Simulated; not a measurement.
**C3H11AlO: geometry relaxation (part 3 of 3)**

Continued. System: C3H11AlO. Method: RKS PBE0-D4/def2-TZVP. The geometry is a transition state displaced along its imaginary mode. The reaction was set up to form Al1–O6 and C2–H5 and to break Al1–C2 and H5–O6 (atoms counted from 1 in the order of the input); sticks are drawn by distance alone.

Geometry of the input (Å):
```
Al -0.2641  0.2222  -0.2425
C  1.5796  -0.3546  0.9021
C  -0.0581  -0.4479  -2.0645
C  -1.8225  -0.1166  0.8850
H  1.1979  0.6829  0.6256
O  0.5096  1.8543  0.0620
H  2.4946  -0.4876  0.3480
H  1.0485  -1.3529  0.8356
H  1.7876  -0.2661  1.9794
H  -0.1801  -1.5295  -2.1687
H  -0.8364  0.0182  -2.6827
H  0.9041  -0.1717  -2.5040
H  -2.6622  0.4711  0.4936
H  -1.6723  0.1981  1.9225
H  -2.1485  -1.1592  0.8978
H  0.1225  2.4394  0.7109
```

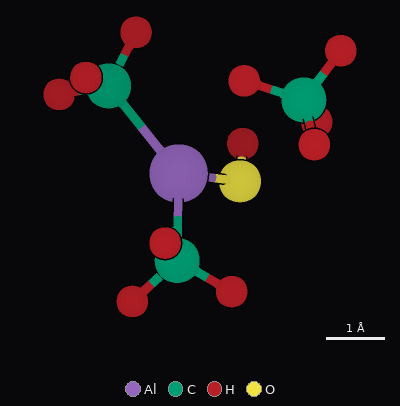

The geometry at step 27 of the log (ball-and-stick view, seen at a tilt).

Trajectory as extended XYZ, continued
```
16
Properties=species:S:1:pos:R:3:forces:R:3 step=20 energy=-11929.73124 accepted=F
Al   -0.6028    0.6113   -0.4320   -0.0231   0.0050  -0.0137
C     1.8417   -0.6179    1.0434    0.0117   0.1739  -0.0132
C    -0.0535   -0.3233   -2.0490    0.0175   0.0071   0.0202
C    -1.9060   -0.0643    0.8598    0.0263  -0.0112  -0.0039
H     1.7529    0.4436    0.7920   -0.0139  -0.0604   0.0047
O    -0.0087    2.2052   -0.2698    0.0100   0.0227   0.0267
H     2.5164   -1.0956    0.3413    0.0839  -0.0597  -0.1014
H     0.8778   -1.1228    1.0126   -0.1308  -0.0454  -0.0088
H     2.2360   -0.7010    2.0519    0.0460  -0.0083   0.1170
H    -0.0184   -1.4078   -1.9146   -0.0022  -0.0053   0.0050
H    -0.7579   -0.1260   -2.8639   -0.0112   0.0004  -0.0120
H     0.9298    0.0107   -2.3901   -0.0008   0.0027   0.0010
H    -2.9020    0.3430    0.6543   -0.0059   0.0028  -0.0022
H    -1.6540    0.2188    1.8861   -0.0046  -0.0007   0.0021
H    -1.9943   -1.1540    0.8256   -0.0056  -0.0001   0.0043
H    -0.2569    2.7803    0.4524    0.0026  -0.0233  -0.0260
16
Properties=species:S:1:pos:R:3:forces:R:3 step=21 energy=-11929.73214
Al   -0.6082    0.6154   -0.4371    0.0019   0.0027  -0.0008
C     1.8438   -0.6176    1.0458    0.0004   0.0033  -0.0020
C    -0.0578   -0.3219   -2.0513    0.0016   0.0013   0.0014
C    -1.9035   -0.0642    0.8599    0.0006  -0.0014  -0.0001
H     1.7495    0.4413    0.7936   -0.0006  -0.0036   0.0004
O    -0.0050    2.2058   -0.2705   -0.0012  -0.0016   0.0021
H     2.5326   -1.0918    0.3485   -0.0024  -0.0010  -0.0013
H     0.8790   -1.1283    0.9986   -0.0009   0.0021   0.0031
H     2.2250   -0.7009    2.0632    0.0024  -0.0006  -0.0016
H    -0.0290   -1.4064   -1.9133    0.0013   0.0001   0.0008
H    -0.7573   -0.1238   -2.8708   -0.0002  -0.0012   0.0004
H     0.9289    0.0066   -2.3880   -0.0005   0.0009   0.0001
H    -2.9018    0.3409    0.6603   -0.0010   0.0003  -0.0007
H    -1.6474    0.2186    1.8854   -0.0013   0.0002   0.0002
H    -1.9905   -1.1541    0.8260   -0.0008   0.0001  -0.0001
H    -0.2583    2.7804    0.4497    0.0005  -0.0015  -0.0019
16
Properties=species:S:1:pos:R:3:forces:R:3 step=22 energy=-11929.73252
Al   -0.6068    0.6152   -0.4343   -0.0009  -0.0002  -0.0028
C     1.8425   -0.6179    1.0423    0.0040   0.0010   0.0008
C    -0.0511   -0.3220   -2.0467    0.0007   0.0013   0.0008
C    -1.9077   -0.0642    0.8573    0.0020  -0.0006   0.0000
H     1.7540    0.4418    0.7904   -0.0012  -0.0046  -0.0005
O    -0.0056    2.2062   -0.2662    0.0003   0.0011   0.0036
H     2.5051   -1.1026    0.3269   -0.0073   0.0015   0.0026
H     0.8700   -1.1161    1.0255    0.0043   0.0041   0.0030
H     2.2522   -0.7028    2.0486   -0.0004  -0.0020  -0.0065
H    -0.0117   -1.4057   -1.9052    0.0012   0.0014   0.0007
H    -0.7549   -0.1334   -2.8649    0.0008  -0.0018   0.0009
H     0.9315    0.0148   -2.3873   -0.0012   0.0006   0.0007
H    -2.9049    0.3415    0.6530   -0.0008   0.0001  -0.0007
H    -1.6564    0.2187    1.8840   -0.0015   0.0000   0.0000
H    -1.9952   -1.1540    0.8231   -0.0005   0.0001  -0.0002
H    -0.2611    2.7806    0.4534    0.0004  -0.0018  -0.0026
16
Properties=species:S:1:pos:R:3:forces:R:3 step=23 energy=-11929.73297
Al   -0.6072    0.6163   -0.4330    0.0058  -0.0069   0.0059
C     1.8409   -0.6181    1.0398    0.0063  -0.0352   0.0069
C    -0.0427   -0.3216   -2.0420   -0.0041   0.0015  -0.0042
C    -1.9132   -0.0644    0.8530   -0.0017   0.0032  -0.0032
H     1.7598    0.4424    0.7895   -0.0021  -0.0021  -0.0018
O    -0.0054    2.2064   -0.2604   -0.0009   0.0036  -0.0003
H     2.4623   -1.1173    0.2960   -0.0306   0.0192   0.0351
H     0.8581   -1.0980    1.0697    0.0432   0.0212   0.0019
H     2.2947   -0.7073    2.0278   -0.0160  -0.0035  -0.0421
H     0.0118   -1.4040   -1.8945    0.0006   0.0045   0.0011
H    -0.7518   -0.1476   -2.8591    0.0044  -0.0033   0.0023
H     0.9342    0.0268   -2.3871   -0.0029   0.0002   0.0012
H    -2.9094    0.3412    0.6434   -0.0016  -0.0015   0.0009
H    -1.6676    0.2185    1.8810   -0.0002   0.0008  -0.0017
H    -2.0005   -1.1542    0.8182    0.0002  -0.0001  -0.0012
H    -0.2640    2.7810    0.4578   -0.0003  -0.0015  -0.0009
16
Properties=species:S:1:pos:R:3:forces:R:3 step=24 energy=-11929.73306
Al   -0.6035    0.6159   -0.4277   -0.0141  -0.0040  -0.0041
C     1.8403   -0.6200    1.0363    0.0132  -0.0838   0.0137
C    -0.0328   -0.3209   -2.0351   -0.0006  -0.0015  -0.0073
C    -1.9201   -0.0644    0.8482    0.0036   0.0038  -0.0013
H     1.7705    0.4419    0.7889   -0.0024   0.0021  -0.0056
O    -0.0084    2.2082   -0.2553    0.0066   0.0063   0.0031
H     2.4132   -1.1351    0.2623   -0.0633   0.0484   0.0853
H     0.8473   -1.0764    1.1180    0.0992   0.0396  -0.0028
H     2.3422   -0.7171    2.0019   -0.0463  -0.0056  -0.0899
H     0.0404   -1.4016   -1.8820    0.0006   0.0091  -0.0011
H    -0.7497   -0.1635   -2.8491    0.0090  -0.0037   0.0102
H     0.9363    0.0420   -2.3876   -0.0060  -0.0033   0.0012
H    -2.9147    0.3402    0.6291    0.0032  -0.0016  -0.0002
H    -1.6839    0.2205    1.8779   -0.0021  -0.0005  -0.0001
H    -2.0061   -1.1542    0.8142    0.0003  -0.0008   0.0000
H    -0.2710    2.7846    0.4599   -0.0009  -0.0045  -0.0010
16
Properties=species:S:1:pos:R:3:forces:R:3 step=25 energy=-11929.73363
Al   -0.6078    0.6170   -0.4308    0.0143  -0.0147   0.0154
C     1.8381   -0.6179    1.0363    0.0110  -0.0169   0.0052
C    -0.0304   -0.3214   -2.0350   -0.0075   0.0068  -0.0062
C    -1.9211   -0.0656    0.8471   -0.0021   0.0057  -0.0087
H     1.7720    0.4444    0.7888   -0.0078  -0.0086  -0.0009
O    -0.0068    2.2066   -0.2532   -0.0010   0.0106  -0.0023
H     2.3930   -1.1372    0.2553   -0.0166   0.0119   0.0264
H     0.8458   -1.0669    1.1355    0.0284   0.0184  -0.0011
H     2.3546   -0.7184    1.9915   -0.0123  -0.0064  -0.0284
H     0.0431   -1.4016   -1.8810   -0.0016   0.0037   0.0029
H    -0.7449   -0.1649   -2.8508    0.0041  -0.0053  -0.0015
H     0.9394    0.0417   -2.3850   -0.0037   0.0009   0.0025
H    -2.9161    0.3388    0.6294   -0.0040  -0.0029   0.0033
H    -1.6839    0.2183    1.8768    0.0001   0.0020  -0.0025
H    -2.0067   -1.1555    0.8120    0.0006   0.0004  -0.0019
H    -0.2681    2.7825    0.4630   -0.0017  -0.0056  -0.0024
16
Properties=species:S:1:pos:R:3:forces:R:3 step=26 energy=-11929.73382
Al   -0.6051    0.6212   -0.4351   -0.0070  -0.0010   0.0160
C     1.8423   -0.6208    1.0443   -0.0011  -0.0033  -0.0022
C    -0.0361   -0.3187   -2.0409    0.0110   0.0019   0.0060
C    -1.9199   -0.0620    0.8405    0.0025  -0.0022  -0.0088
H     1.7814    0.4439    0.8080    0.0004   0.0018  -0.0026
O    -0.0043    2.2100   -0.2485    0.0013   0.0079  -0.0026
H     2.3777   -1.1391    0.2503   -0.0025   0.0012   0.0000
H     0.8475   -1.0586    1.1573    0.0015   0.0011   0.0013
H     2.3741   -0.7368    1.9882    0.0016  -0.0011   0.0006
H     0.0495   -1.3967   -1.8765    0.0013   0.0007  -0.0014
H    -0.7599   -0.1784   -2.8510   -0.0028   0.0020  -0.0019
H     0.9271    0.0499   -2.4031   -0.0020   0.0005  -0.0018
H    -2.9191    0.3231    0.6087   -0.0045  -0.0023  -0.0004
H    -1.6965    0.2386    1.8683    0.0008  -0.0001   0.0026
H    -1.9873   -1.1536    0.8177   -0.0055  -0.0016   0.0034
H    -0.2714    2.7781    0.4721    0.0050  -0.0055  -0.0084
16
Properties=species:S:1:pos:R:3:forces:R:3 step=27 energy=-11929.73403
Al   -0.6041    0.6194   -0.4293   -0.0096   0.0010  -0.0054
C     1.8419   -0.6213    1.0397    0.0006   0.0150  -0.0051
C    -0.0295   -0.3181   -2.0347    0.0078  -0.0016   0.0068
C    -1.9252   -0.0634    0.8402    0.0061  -0.0020  -0.0005
H     1.7864    0.4432    0.8001    0.0004  -0.0031   0.0009
O    -0.0063    2.2101   -0.2493    0.0015   0.0009   0.0047
H     2.3568   -1.1476    0.2382    0.0064  -0.0068  -0.0123
H     0.8460   -1.0493    1.1738   -0.0157  -0.0043   0.0035
H     2.3905   -0.7386    1.9735    0.0079  -0.0004   0.0119
H     0.0608   -1.3958   -1.8718    0.0009  -0.0023  -0.0018
H    -0.7538   -0.1798   -2.8447   -0.0052   0.0007  -0.0029
H     0.9317    0.0552   -2.3968    0.0004   0.0018   0.0008
H    -2.9232    0.3229    0.6048   -0.0013   0.0016  -0.0018
H    -1.7053    0.2370    1.8690   -0.0021  -0.0002   0.0033
H    -1.9946   -1.1548    0.8179    0.0001  -0.0001   0.0005
H    -0.2722    2.7810    0.4693    0.0018  -0.0001  -0.0026
16
Properties=species:S:1:pos:R:3:forces:R:3 step=28 energy=-11929.73413
Al   -0.6053    0.6203   -0.4254    0.0023  -0.0009  -0.0104
C     1.8420   -0.6225    1.0351    0.0007  -0.0251  -0.0026
C    -0.0206   -0.3167   -2.0275   -0.0009  -0.0067  -0.0021
C    -1.9330   -0.0637    0.8366   -0.0010   0.0013   0.0074
H     1.8001    0.4424    0.7943    0.0014  -0.0069  -0.0014
O    -0.0064    2.2106   -0.2448   -0.0036  -0.0060   0.0064
H     2.3100   -1.1643    0.2130   -0.0214   0.0224   0.0369
H     0.8409   -1.0256    1.2150    0.0393   0.0113  -0.0037
H     2.4289   -0.7490    1.9457   -0.0198  -0.0013  -0.0275
H     0.0852   -1.3926   -1.8606   -0.0005   0.0053  -0.0024
H    -0.7495   -0.1923   -2.8360    0.0012  -0.0019   0.0003
H     0.9343    0.0690   -2.3938   -0.0035   0.0002   0.0036
H    -2.9315    0.3146    0.5894    0.0058   0.0002   0.0003
H    -1.7252    0.2439    1.8660   -0.0035  -0.0015  -0.0049
H    -1.9959   -1.1558    0.8201    0.0032   0.0041  -0.0015
H    -0.2739    2.7818    0.4728    0.0003   0.0056   0.0018
16
Properties=species:S:1:pos:R:3:forces:R:3 step=29 energy=-11929.73423
Al   -0.6048    0.6200   -0.4265   -0.0029   0.0028  -0.0067
C     1.8425   -0.6224    1.0374    0.0001  -0.0040  -0.0028
C    -0.0224   -0.3165   -2.0298    0.0005  -0.0025   0.0015
C    -1.9320   -0.0637    0.8360    0.0023  -0.0008   0.0041
H     1.8018    0.4422    0.7953    0.0000  -0.0039   0.0006
O    -0.0062    2.2102   -0.2439   -0.0016  -0.0044   0.0041
H     2.3080   -1.1654    0.2161   -0.0049   0.0051   0.0091
H     0.8422   -1.0239    1.2193    0.0091   0.0036   0.0000
H     2.4302   -0.7491    1.9466   -0.0045  -0.0005  -0.0065
H     0.0834   -1.3923   -1.8635    0.0003   0.0004  -0.0006
H    -0.7514   -0.1917   -2.8379   -0.0010   0.0002   0.0000
H     0.9323    0.0693   -2.3960    0.0007   0.0008   0.0002
H    -2.9306    0.3134    0.5880    0.0014   0.0006  -0.0013
H    -1.7251    0.2449    1.8651   -0.0014  -0.0005  -0.0013
H    -1.9935   -1.1558    0.8200    0.0007   0.0008  -0.0002
H    -0.2743    2.7809    0.4739    0.0013   0.0024  -0.0003
16
Properties=species:S:1:pos:R:3:forces:R:3 step=30 energy=-11929.73426
Al   -0.6057    0.6203   -0.4272    0.0005   0.0009   0.0002
C     1.8426   -0.6222    1.0382   -0.0009   0.0004   0.0008
C    -0.0231   -0.3160   -2.0306   -0.0002   0.0012   0.0006
C    -1.9323   -0.0642    0.8354    0.0007   0.0005  -0.0003
H     1.8041    0.4418    0.7941    0.0000  -0.0002  -0.0003
O    -0.0050    2.2094   -0.2423    0.0003  -0.0048  -0.0038
H     2.3041   -1.1682    0.2169   -0.0001  -0.0005  -0.0002
H     0.8420   -1.0204    1.2240    0.0005   0.0005   0.0002
H     2.4325   -0.7490    1.9456    0.0006  -0.0004  -0.0002
H     0.0846   -1.3916   -1.8642    0.0000   0.0009   0.0002
H    -0.7529   -0.1925   -2.8383    0.0001  -0.0003   0.0001
H     0.9307    0.0714   -2.3974   -0.0002  -0.0003  -0.0003
H    -2.9314    0.3100    0.5852    0.0002  -0.0002  -0.0003
H    -1.7276    0.2467    1.8642   -0.0004   0.0002  -0.0001
H    -1.9909   -1.1564    0.8211    0.0001  -0.0002   0.0000
H    -0.2717    2.7810    0.4752   -0.0012   0.0023   0.0033
16
Properties=species:S:1:pos:R:3:forces:R:3 step=31 energy=-11929.73428
Al   -0.6055    0.6207   -0.4272   -0.0013   0.0027   0.0007
C     1.8432   -0.6229    1.0395   -0.0021  -0.0028   0.0011
C    -0.0229   -0.3146   -2.0311    0.0008   0.0012   0.0005
C    -1.9333   -0.0646    0.8337   -0.0002  -0.0003  -0.0002
H     1.8098    0.4408    0.7934    0.0001   0.0009  -0.0005
O    -0.0045    2.2094   -0.2405    0.0016  -0.0029  -0.0038
H     2.2902   -1.1746    0.2140   -0.0004   0.0005   0.0008
H     0.8417   -1.0124    1.2388    0.0022   0.0012  -0.0005
H     2.4433   -0.7523    1.9399   -0.0001   0.0001  -0.0010
H     0.0900   -1.3895   -1.8633    0.0001   0.0002  -0.0003
H    -0.7553   -0.1958   -2.8372    0.0006   0.0001   0.0012
H     0.9284    0.0766   -2.4007   -0.0007  -0.0008  -0.0003
H    -2.9332    0.3038    0.5778    0.0013  -0.0009   0.0000
H    -1.7343    0.2516    1.8620   -0.0002  -0.0004  -0.0008
H    -1.9867   -1.1571    0.8234   -0.0005   0.0005   0.0007
H    -0.2708    2.7808    0.4774   -0.0011   0.0005   0.0024
16
Properties=species:S:1:pos:R:3:forces:R:3 step=32 energy=-11929.73429
Al   -0.6058    0.6215   -0.4272    0.0016  -0.0001   0.0010
C     1.8431   -0.6233    1.0401   -0.0010  -0.0044  -0.0002
C    -0.0221   -0.3132   -2.0309    0.0000   0.0003  -0.0002
C    -1.9342   -0.0652    0.8323   -0.0015   0.0002   0.0003
H     1.8146    0.4400    0.7915   -0.0003  -0.0011  -0.0002
O    -0.0039    2.2095   -0.2392    0.0002   0.0007  -0.0006
H     2.2771   -1.1807    0.2113   -0.0022   0.0031   0.0046
H     0.8408   -1.0046    1.2516    0.0057   0.0024  -0.0011
H     2.4523   -0.7547    1.9341   -0.0021   0.0000  -0.0030
H     0.0949   -1.3875   -1.8622   -0.0003  -0.0002  -0.0002
H    -0.7564   -0.1981   -2.8358    0.0000  -0.0001  -0.0003
H     0.9272    0.0808   -2.4027   -0.0005   0.0001   0.0003
H    -2.9348    0.2980    0.5718    0.0008  -0.0007   0.0005
H    -1.7400    0.2553    1.8602   -0.0002  -0.0003  -0.0011
H    -1.9831   -1.1580    0.8256    0.0003   0.0012   0.0000
H    -0.2695    2.7804    0.4794   -0.0006  -0.0010   0.0000
16
Properties=species:S:1:pos:R:3:forces:R:3 step=33 energy=-11929.73429
Al   -0.6053    0.6213   -0.4269   -0.0015   0.0007  -0.0001
C     1.8432   -0.6235    1.0404   -0.0010  -0.0015  -0.0001
C    -0.0224   -0.3130   -2.0312    0.0008   0.0002   0.0004
C    -1.9341   -0.0653    0.8322   -0.0004  -0.0001   0.0003
H     1.8154    0.4396    0.7907    0.0002   0.0003  -0.0002
O    -0.0039    2.2095   -0.2390    0.0016   0.0005  -0.0012
H     2.2764   -1.1820    0.2122   -0.0005   0.0006   0.0008
H     0.8408   -1.0037    1.2527    0.0014   0.0004  -0.0003
H     2.4526   -0.7544    1.9343   -0.0002   0.0002  -0.0002
H     0.0947   -1.3873   -1.8628    0.0000  -0.0001  -0.0002
H    -0.7570   -0.1976   -2.8358    0.0000   0.0002   0.0003
H     0.9267    0.0812   -2.4032   -0.0002  -0.0003  -0.0001
H    -2.9348    0.2968    0.5708    0.0008  -0.0004   0.0001
H    -1.7408    0.2560    1.8600   -0.0002  -0.0003  -0.0002
H    -1.9821   -1.1581    0.8262    0.0000   0.0004   0.0002
H    -0.2694    2.7805    0.4795   -0.0008  -0.0009   0.0006
```

Results in brief

| quantity | value |
| --- | --- |
| outcome | converged |
| total energy | −11929.7343 eV |
| mean-field energy | −11929.5022 eV |
| dispersion energy | −0.2321 eV |
| SCF solution under orbital rotations | stable |
| largest force (length of the vector) at the end | 0.002 eV/Å |
| dipole moment | 1.38 D |
| wall time | 74 s (CPU time 8.7 min) |
| peak memory | 0.69 GiB |

Hardware: 8 threads of Arm Neoverse V1. The host was shared with other jobs. The program was a development build.
